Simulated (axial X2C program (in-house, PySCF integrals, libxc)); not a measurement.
# Relativistic diatomic calculation, with input and output: OsP⁻

- system: OsP⁻, single determinant with Ω = 2.
- method: PBE0, two-component X2C with atomic mean-field Coulomb and Gaunt terms, Os dyall-acv3z, P dyall-av3z (cores contracted) (axial X2C program (in-house, PySCF integrals, libxc))

## Input
```
{"zs": [76, 15], "q": -1, "bas": ["dyall-acv3z", "dyall-av3z"], "levels": ["PBE0", "HF", "LDA"], "cc": true, "r0": 2.18, "thr": -2.0, "nmax": 90, "npts": 10, "nst": 2, "ntry": 6}
```

The line is the task of a batch: nuclear charges, charge, bases, the levels to run, a first guess of the distance and further settings. This report covers PBE0 with spin-orbit coupling. The log is that of the reference distance 2.064 Å, started from orbitals converged before.

Hardware: 1 thread of Arm Neoverse V2, 24 GiB of memory available, shared host.

Launched within a batch (the task file carries these settings):
```bash
python <driver script> task.json out
```

## Output
```
two-component X2C + atomic mean field  PBE0
basis functions 249  fitting functions 1258  grid points 5080
iter        total energy     max residual
   1     -17597.517719310     3.54e-06
   2     -17597.517719313     2.84e-06
   3     -17597.517719314     3.51e-06
converged
one-electron -24725.52624707  Coulomb 7219.09622672  exact exchange -90.49486451  xc functional -277.42438281  nuclear repulsion 292.27811068  atomic mean-field constant -15.44656233
```

## The points of the curve

```
R (Å)    E (hartree)  dipole (D; origin at the first atom, positive when the second is positive)  highest filled (eV)  lowest empty (eV)
1.940  −17597.508480                                                                       −4.02                 0.38               1.92
2.002  −17597.515846                                                                       −4.36                 0.28               1.93
2.064  −17597.517719                                                                       −4.71                 0.17               1.93
2.136  −17597.514783                                                                       −5.15                 0.05               1.92
2.208  −17597.508040                                                                       −5.64                −0.09               1.91
```

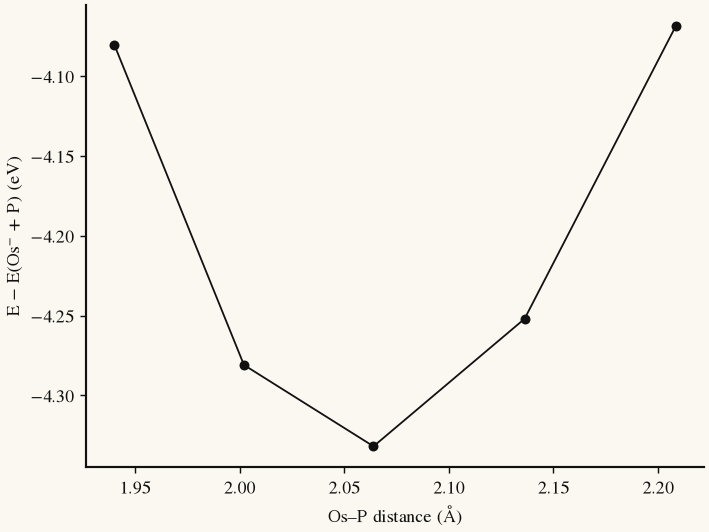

**Figure 1.** Energy at 5 bond lengths, for one set of occupations held fixed; the line joins the points. A polynomial of degree 3 through 5 points gives rₑ = 2.058 Å, ωₑ = 550.1 cm⁻¹ and Bₑ = 0.1492 cm⁻¹. The minimum lies 4.33 eV below Os⁻ + P, each computed as one determinant at the same level.

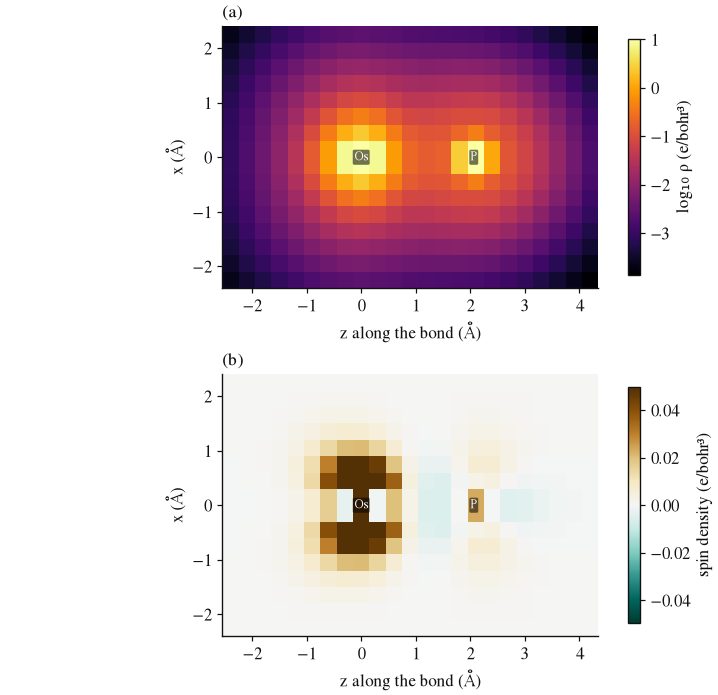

**Figure 2.** (a) electron density on a logarithmic scale; (b) spin density, in a plane that holds the axis, at 2.06 Å, on points 0.3 Å apart (one half computed, the other mirrored); the structure near the nuclei is finer than these points.

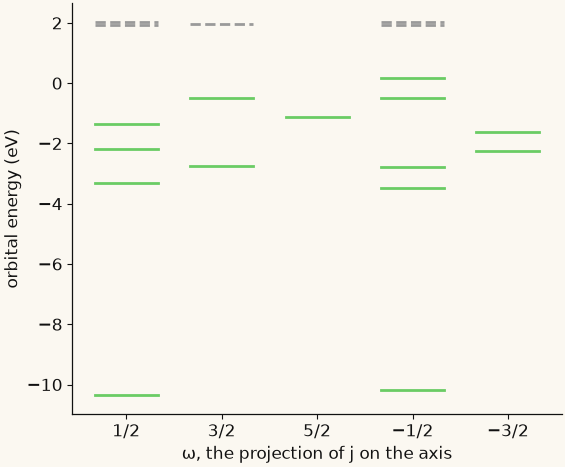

**Figure 3.** Orbital energies near the frontier at 2.06 Å, filled (solid) and empty (dashed). The highest filled spinor (−1/2; 41 % P p, 24 % Os p) lies at 0.17 eV, the lowest empty one (−1/2; 91 % Os p, 6 % Os s) at 1.93 eV. A filled level above zero is held only by the finite basis .

## Results in brief

```tsv
quantity	value
outcome	converged; a filled level lies above zero
bond length rₑ	2.058 Å
ωₑ	550.1 cm⁻¹
energy at the minimum	−17597.51773 hartree
depth below the fragments	4.33 eV
wall time	8.2 s
```

## Notes

The highest filled level (PBE0, up to 0.38 eV) lies above zero. That is common for anions, where the functional's self-interaction leaves the outer electrons unbound; only the finite basis holds them, so such levels depend on it. To bear in mind: 5 of the 10 points asked for were kept.
